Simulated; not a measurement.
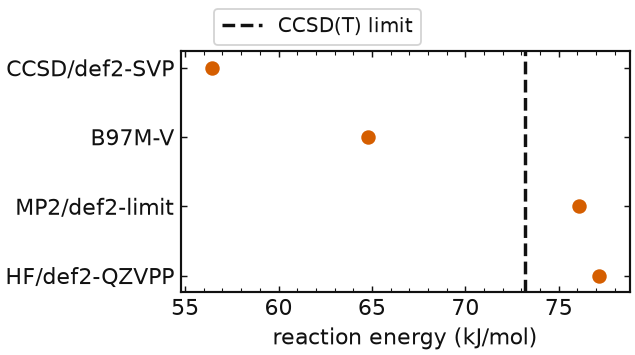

Electronic reaction energy of CH₇AlGe ([AlH2][CH2][GeH3]) + C₂H₇N (CNC) → C₃H₁₀AlN (CN(C)[CH2][AlH2]) + GeH₄ ([GeH4]) (SMILES in brackets) at several levels (functionals in def2-TZVPP unless a basis is named), isolated molecules at PBE0-D4 triple-zeta geometries, minima by their frequencies, no zero-point or thermal terms. The line is frozen-core CCSD(T) at the basis limit (MP2 extrapolated from triple and quadruple zeta, plus CCSD(T) less MP2 in a smaller set). The distance of CCSD/def2-SVP to the limit includes basis error.

### What range do the values span, the line included?

From 56.4 kJ/mol (CCSD/def2-SVP) to 77.1 kJ/mol (HF/def2-QZVPP).

### Give the values.

```
         level  kJ/mol  less CCSD(T) limit
 CCSD/def2-SVP    56.4               −16.8
        B97M-V    64.8                −8.4
MP2/def2-limit    76.1                 2.9
 HF/def2-QZVPP    77.1                 3.9
 CCSD(T) limit    73.2                 0.0
```

Note: no scalar relativity up to krypton; outer-core shells are correlated without core-valence functions, which makes the correlated values less sure; one conformer of each flexible molecule.
